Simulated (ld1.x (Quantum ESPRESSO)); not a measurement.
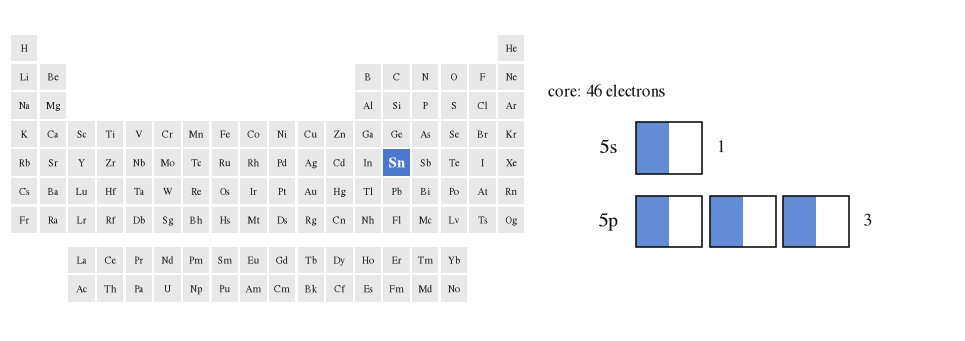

Left, the place of tin in the periodic table; right, the valence shells of the reference configuration: a box for each of the 2l + 1 orbitals, shaded by the share of the shell that is filled, with the electron count at the right.

**Pseudopotential generation for Sn (part 1 of 2)**

- system: tin (Sn, Z = 50), core [Kr] 4d10, reference valence 5s1 5p3, valence charge 4.
- method: ultrasoft potential, LDA (PZ), scalar-relativistic, made with ld1.x (Quantum ESPRESSO) 7.5

## The input
```
 &input
   title='Sn', zed=50., rel=1, dft='PZ', iswitch=3,
   config='[Kr] 4d10 5s1 5p3 5d-2',
   nld=3, rlderiv=3.00, eminld=-3.0, emaxld=5.0, deld=0.02
 /
 &inputp
   pseudotype=3, tm=.true., lloc=-1, rcloc=2.40,
   nlcc=.false.,
   file_pseudopw='Sn.UPF', file_wfcaegen='ae.wfc', file_wfcncgen='nc.wfc', file_beta='beta', file_chi='chi', file_wfcusgen='us.wfc'
 /
6
5S  1  0   1.00   0.00  1.50  1.80  0.0
5S  1  0   0.00   1.25  1.50  1.80  0.0
5P  2  1   3.00   0.00  1.90  2.60  0.0
5P  2  1   0.00   4.15  1.90  2.60  0.0
5D  3  2  -2.00  -0.05  2.00  2.74  0.0
5D  3  2  -2.00   2.45  2.00  2.74  0.0
 &test
   configts(1)='5s1 5p3'
 /
```

## Input of the test run
```
 &input
   title='Sn', zed=50., rel=1, dft='PZ', iswitch=2,
   config='[Kr] 4d10 5s1 5p3 5d-2'
 /
 &test
   file_pseudo='Sn.UPF', nconf=10,
   configts(1)='5s1 5p3',
   configts(2)='5s2 5p2',
   configts(3)='5s2 5p1',
   configts(4)='5s2 5p0',
   configts(5)='5s1 5p0',
   configts(6)='5s2 5p1.5',
   configts(7)='5s2 5p2.3',
   configts(8)='5s1 5p2',
   configts(9)='5s1 5p3', lsdts(9)=1,
   configts(10)='5s2 5p2', lsdts(10)=1
 /
```

Hardware: 1 CPU thread, shared host.

Command:
```bash
ld1.x < Sn.in > Sn.out
```

## Log
```
     Program LD1 v.7.5
     --------------------------- All-electron run ----------------------------

     Sn
     scalar relativistic calculation

     atomic number is 50.00
     dft =PZ   lsd =0 sic =0 latt =0  beta=0.20 tr2=1.0E-14
     Exchange-correlation= PZ
                           (   1   1   0   0   0   0   0)
     mesh =1243 r(mesh) = 100.78374 a.u. xmin = -7.00 dx = 0.01250
     1 Ry =  13.60569312 eV, c = 137.03599908

     n l     nl                  e(Ry)          e(Ha)          e(eV)
     1 0     1S 1( 2.00)     -2130.1161     -1065.0580    -28981.7057
     2 0     2S 1( 2.00)      -321.7329      -160.8664     -4377.3985
     2 1     2P 1( 6.00)      -289.0077      -144.5039     -3932.1501
     3 0     3S 1( 2.00)       -62.1379       -31.0689      -845.4289
     3 1     3P 1( 6.00)       -51.4430       -25.7215      -699.9177
     4 0     4S 1( 2.00)        -9.9356        -4.9678      -135.1808
     4 1     4P 1( 6.00)        -6.6942        -3.3471       -91.0790
     3 2     3D 1(10.00)       -34.9283       -17.4641      -475.2234
     4 2     4D 1(10.00)        -2.0110        -1.0055       -27.3609
     5 0     5S 1( 1.00)        -0.8591        -0.4296       -11.6887
     5 1     5P 1( 3.00)        -0.3296        -0.1648        -4.4840

     final scf error:  6.5E-15 reached in  28 iterations

     Etot =  -12343.211848 Ry,   -6171.605924 Ha, -167937.952552 eV

     Ekin =   12884.039080 Ry,    6442.019540 Ha,  175296.281904 eV
     Encl =  -29853.806557 Ry,  -14926.903278 Ha, -406181.730566 eV
     Eh   =    4945.189049 Ry,    2472.594524 Ha,   67282.724632 eV
     Exc  =    -318.633419 Ry,    -159.316710 Ha,   -4335.228521 eV

     normalization and overlap integrals

     s(1S/1S) =  1.000000  <r> =   0.0291  <r2> =    0.0011  r(max) =   0.0188
     s(2S/2S) =  1.000000  <r> =   0.1256  <r2> =    0.0186  r(max) =   0.1068
     s(2P/2P) =  1.000000  <r> =   0.1096  <r2> =    0.0147  r(max) =   0.0853
     s(3S/3S) =  1.000000  <r> =   0.3399  <r2> =    0.1321  r(max) =   0.3090
     s(3P/3P) =  1.000000  <r> =   0.3381  <r2> =    0.1327  r(max) =   0.3013
     s(4S/4S) =  1.000000  <r> =   0.8182  <r2> =    0.7581  r(max) =   0.7412
     s(4P/4P) =  1.000000  <r> =   0.8855  <r2> =    0.8969  r(max) =   0.7890
     s(3D/3D) =  1.000000  <r> =   0.3148  <r2> =    0.1177  r(max) =   0.2498
     s(4D/4D) =  1.000000  <r> =   1.0974  <r2> =    1.4328  r(max) =   0.8829
     s(5S/5S) =  1.000000  <r> =   2.3472  <r2> =    6.2874  r(max) =   1.9897
     s(5P/5P) =  1.000000  <r> =   3.1113  <r2> =   11.2823  r(max) =   2.4917

     ------------------------ End of All-electron run ------------------------

     --------------------- Generating US pseudopotential ---------------------

      Generating local potential from pseudized AE potential:
      Matching radius rcloc =   2.4000

      Local pseudo, rcloc= 2.370 Estimated cut-off energy=     4.39 Ry

      Wfc   5S  rcut= 1.511  Using Troullier-Martins method
      Wfc-us  5S rcutus= 1.800  Estimated cut-off energy=    13.10 Ry

      Wfc   5S  rcut= 1.511  Using Troullier-Martins method
      Wfc-us  5S rcutus= 1.800  Estimated cut-off energy=    15.94 Ry

      Wfc   5P  rcut= 1.893  Using Troullier-Martins method
      Wfc-us  5P rcutus= 2.619  Estimated cut-off energy=    11.01 Ry

      Wfc   5P  rcut= 1.893  Using Troullier-Martins method
      Wfc-us  5P rcutus= 2.619  Estimated cut-off energy=    23.46 Ry

      Wfc   5D  rcut= 1.990  Using Troullier-Martins method
      Wfc-us  5D rcutus= 2.754  Estimated cut-off energy=    13.50 Ry

      Wfc   5D  rcut= 1.990  Using Troullier-Martins method
      Wfc-us  5D rcutus= 2.754  Estimated cut-off energy=    17.98 Ry

     ------------------- End of pseudopotential generation -------------------

     --------------------------- All-electron run ----------------------------

     Sn
     scalar relativistic calculation

     atomic number is 50.00
     dft =PZ   lsd =0 sic =0 latt =0  beta=0.20 tr2=1.0E-14
     Exchange-correlation= PZ
                           (   1   1   0   0   0   0   0)
     mesh =1243 r(mesh) = 100.78374 a.u. xmin = -7.00 dx = 0.01250
     1 Ry =  13.60569312 eV, c = 137.03599908

     n l     nl                  e(Ry)          e(Ha)          e(eV)
     1 0     1S 1( 2.00)     -2130.1161     -1065.0580    -28981.7057
     2 0     2S 1( 2.00)      -321.7329      -160.8664     -4377.3985
     2 1     2P 1( 6.00)      -289.0077      -144.5039     -3932.1501
     3 0     3S 1( 2.00)       -62.1379       -31.0689      -845.4289
     3 1     3P 1( 6.00)       -51.4430       -25.7215      -699.9177
     4 0     4S 1( 2.00)        -9.9356        -4.9678      -135.1808
     4 1     4P 1( 6.00)        -6.6942        -3.3471       -91.0790
     3 2     3D 1(10.00)       -34.9283       -17.4641      -475.2234
     4 2     4D 1(10.00)        -2.0110        -1.0055       -27.3609
     5 0     5S 1( 1.00)        -0.8591        -0.4296       -11.6887
     5 1     5P 1( 3.00)        -0.3296        -0.1648        -4.4840

     final scf error:  6.5E-15 reached in  28 iterations

     Etot =  -12343.211848 Ry,   -6171.605924 Ha, -167937.952552 eV

     Ekin =   12884.039080 Ry,    6442.019540 Ha,  175296.281904 eV
     Encl =  -29853.806557 Ry,  -14926.903278 Ha, -406181.730566 eV
     Eh   =    4945.189049 Ry,    2472.594524 Ha,   67282.724632 eV
     Exc  =    -318.633419 Ry,    -159.316710 Ha,   -4335.228521 eV

     normalization and overlap integrals

     s(1S/1S) =  1.000000  <r> =   0.0291  <r2> =    0.0011  r(max) =   0.0188
     s(2S/2S) =  1.000000  <r> =   0.1256  <r2> =    0.0186  r(max) =   0.1068
     s(2P/2P) =  1.000000  <r> =   0.1096  <r2> =    0.0147  r(max) =   0.0853
     s(3S/3S) =  1.000000  <r> =   0.3399  <r2> =    0.1321  r(max) =   0.3090
     s(3P/3P) =  1.000000  <r> =   0.3381  <r2> =    0.1327  r(max) =   0.3013
     s(4S/4S) =  1.000000  <r> =   0.8182  <r2> =    0.7581  r(max) =   0.7412
     s(4P/4P) =  1.000000  <r> =   0.8855  <r2> =    0.8969  r(max) =   0.7890
     s(3D/3D) =  1.000000  <r> =   0.3148  <r2> =    0.1177  r(max) =   0.2498
     s(4D/4D) =  1.000000  <r> =   1.0974  <r2> =    1.4328  r(max) =   0.8829
     s(5S/5S) =  1.000000  <r> =   2.3472  <r2> =    6.2874  r(max) =   1.9897
     s(5P/5P) =  1.000000  <r> =   3.1113  <r2> =   11.2823  r(max) =   2.4917

     ------------------------ End of All-electron run ------------------------

     Computing logarithmic derivative in   2.98693
     Computing logarithmic derivative in   2.98693
     Computing the partial wave expansion
     R is outside the sphere for l=    0 j= 0.00
     R is outside the sphere for l=    0 j= 0.00
     R is outside the sphere for l=    1 j= 0.00
     R is outside the sphere for l=    1 j= 0.00
     R is outside the sphere for l=    2 j= 0.00
     R is outside the sphere for l=    2 j= 0.00

     ---------------------- Testing the pseudopotential ----------------------

     Sn
     scalar relativistic calculation

     atomic number is 50.00   valence charge is  4.00
     dft =PZ   lsd =0 sic =0 latt =0  beta=0.20 tr2=1.0E-14
     mesh =1243 r(mesh) = 100.78374 xmin = -7.00 dx = 0.01250

     n l     nl             e AE (Ry)        e PS (Ry)    De AE-PS (Ry)
     1 0     5S   1( 1.00)       -0.85910       -0.85910        0.00000
     2 1     5P   1( 3.00)       -0.32957       -0.32957        0.00000

     eps = 2.3E-16  iter =  3

     Etot =  -12343.211848 Ry,   -6171.605924 Ha, -167937.952552 eV
     Etotps =    -6.306017 Ry,      -3.153009 Ha,     -85.797736 eV

     Ekin =       2.662626 Ry,       1.331313 Ha,      36.226867 eV
     Encl =     -13.182092 Ry,      -6.591046 Ha,    -179.351502 eV
     Ehrt =       4.960942 Ry,       2.480471 Ha,      67.497048 eV
     Ecxc =      -1.665748 Ry,      -0.832874 Ha,     -22.663653 eV
     Epseu=       0.918256 Ry,       0.459128 Ha,      12.493504 eV

     ---------------------- End of pseudopotential test ----------------------
```

## Output of the test run (extracts)
```
     ---------------------- Testing the pseudopotential ----------------------

     Sn
     scalar relativistic calculation

     atomic number is 50.00   valence charge is  4.00
     dft =PZ   lsd =0 sic =0 latt =0  beta=0.20 tr2=1.0E-14
     mesh =1243 r(mesh) = 100.78374 xmin = -7.00 dx = 0.01250

     n l     nl             e AE (Ry)        e PS (Ry)    De AE-PS (Ry)
     1 0     5S   1( 1.00)       -0.85910       -0.85910        0.00000
     2 1     5P   1( 3.00)       -0.32957       -0.32957        0.00000

     eps = 2.3E-16  iter =  3

     Etot =  -12343.211848 Ry,   -6171.605924 Ha, -167937.952552 eV
     Etotps =    -6.306017 Ry,      -3.153009 Ha,     -85.797736 eV

     Ekin =       2.662626 Ry,       1.331313 Ha,      36.226867 eV
     Encl =     -13.182092 Ry,      -6.591046 Ha,    -179.351502 eV
     Ehrt =       4.960942 Ry,       2.480471 Ha,      67.497048 eV
     Ecxc =      -1.665748 Ry,      -0.832874 Ha,     -22.663653 eV
     Epseu=       0.918256 Ry,       0.459128 Ha,      12.493504 eV

     ---------------------- End of pseudopotential test ----------------------

     ---------------------- Testing the pseudopotential ----------------------

     Sn
     scalar relativistic calculation

     atomic number is 50.00   valence charge is  4.00
     dft =PZ   lsd =0 sic =0 latt =0  beta=0.20 tr2=1.0E-14
     mesh =1243 r(mesh) = 100.78374 xmin = -7.00 dx = 0.01250

     n l     nl             e AE (Ry)        e PS (Ry)    De AE-PS (Ry)
     1 0     5S   1( 2.00)       -0.79485       -0.79681        0.00196
     2 1     5P   1( 2.00)       -0.28469       -0.28434       -0.00034

     eps = 4.6E-15  iter =  7

     Etot =  -12343.731820 Ry,   -6171.865910 Ha, -167945.027140 eV
     Etotps =    -6.827322 Ry,      -3.413661 Ha,     -92.890451 eV
     dEtot_ae =      -0.519973 Ry
     dEtot_ps =      -0.521305 Ry,   Delta E=       0.001332 Ry

     Ekin =       2.362491 Ry,       1.181246 Ha,      32.143330 eV
     Encl =     -13.863149 Ry,      -6.931574 Ha,    -188.617749 eV
     Ehrt =       5.189570 Ry,       2.594785 Ha,      70.607695 eV
     Ecxc =      -1.736366 Ry,      -0.868183 Ha,     -23.624469 eV
     Epseu=       1.220132 Ry,       0.610066 Ha,      16.600743 eV

     ---------------------- End of pseudopotential test ----------------------

     ---------------------- Testing the pseudopotential ----------------------

     Sn
     scalar relativistic calculation

     atomic number is 50.00   valence charge is  4.00
     dft =PZ   lsd =0 sic =0 latt =0  beta=0.20 tr2=1.0E-14
     mesh =1243 r(mesh) = 100.78374 xmin = -7.00 dx = 0.01250

     n l     nl             e AE (Ry)        e PS (Ry)    De AE-PS (Ry)
     1 0     5S   1( 2.00)       -1.33488       -1.33634        0.00146
     2 1     5P   1( 1.00)       -0.77361       -0.77221       -0.00139

     eps = 3.0E-15  iter =  7

     Etot =  -12343.210118 Ry,   -6171.605059 Ha, -167937.929014 eV
     Etotps =    -6.306230 Ry,      -3.153115 Ha,     -85.800637 eV
     dEtot_ae =       0.001730 Ry
     dEtot_ps =      -0.000213 Ry,   Delta E=       0.001943 Ry

     Ekin =       1.954274 Ry,       0.977137 Ha,      26.589252 eV
     Encl =     -11.406501 Ry,      -5.703251 Ha,    -155.193357 eV
     Ehrt =       3.263347 Ry,       1.631674 Ha,      44.400104 eV
     Ecxc =      -1.330647 Ry,      -0.665323 Ha,     -18.104370 eV
     Epseu=       1.213296 Ry,       0.606648 Ha,      16.507734 eV

     ---------------------- End of pseudopotential test ----------------------

     ---------------------- Testing the pseudopotential ----------------------

     Sn
     scalar relativistic calculation

     atomic number is 50.00   valence charge is  4.00
     dft =PZ   lsd =0 sic =0 latt =0  beta=0.20 tr2=1.0E-14
     mesh =1243 r(mesh) = 100.78374 xmin = -7.00 dx = 0.01250

     n l     nl             e AE (Ry)        e PS (Ry)    De AE-PS (Ry)
     1 0     5S   1( 2.00)       -1.95023       -1.94753       -0.00270
     2 1     5P   1( 0.00)       -1.33277       -1.32688       -0.00589  !

     eps = 2.9E-15  iter =  7

     Etot =  -12342.161717 Ry,   -6171.080858 Ha, -167923.664793 eV
     Etotps =    -5.260705 Ry,      -2.630353 Ha,     -71.575541 eV
     dEtot_ae =       1.050131 Ry
     dEtot_ps =       1.045312 Ry,   Delta E=       0.004819 Ry

     Ekin =       1.251764 Ry,       0.625882 Ha,      17.031120 eV
     Encl =      -8.427933 Ry,      -4.213967 Ha,    -114.667876 eV
     Ehrt =       1.632051 Ry,       0.816025 Ha,      22.205180 eV
     Ecxc =      -0.882148 Ry,      -0.441074 Ha,     -12.002235 eV
     Epseu=       1.165561 Ry,       0.582781 Ha,      15.858270 eV

     ---------------------- End of pseudopotential test ----------------------

     ---------------------- Testing the pseudopotential ----------------------

     Sn
     scalar relativistic calculation

     atomic number is 50.00   valence charge is  4.00
     dft =PZ   lsd =0 sic =0 latt =0  beta=0.20 tr2=1.0E-14
     mesh =1243 r(mesh) = 100.78374 xmin = -7.00 dx = 0.01250

     n l     nl             e AE (Ry)        e PS (Ry)    De AE-PS (Ry)
     1 0     5S   1( 1.00)       -2.67965       -2.64942       -0.03023  !
     2 1     5P   1( 0.00)       -1.99607       -1.96979       -0.02629  !

     eps = 7.8E-19  iter =  7

     Etot =  -12339.850130 Ry,   -6169.925065 Ha, -167892.214057 eV
     Etotps =    -2.961789 Ry,      -1.480895 Ha,     -40.297197 eV
     dEtot_ae =       3.361717 Ry
     dEtot_ps =       3.344228 Ry,   Delta E=       0.017490 Ry

     Ekin =       0.690855 Ry,       0.345428 Ha,       9.399565 eV
     Encl =      -4.361557 Ry,      -2.180778 Ha,     -59.342004 eV
     Ehrt =       0.424243 Ry,       0.212122 Ha,       5.772123 eV
     Ecxc =      -0.371708 Ry,      -0.185854 Ha,      -5.057347 eV
     Epseu=       0.656377 Ry,       0.328189 Ha,       8.930465 eV

     ---------------------- End of pseudopotential test ----------------------
```

(Continued in part 2.) Outcome of the run: generated, with a ghost state.

Run time: the calculation behind this took 1.6 s (wall time) on one thread (processor not recorded).
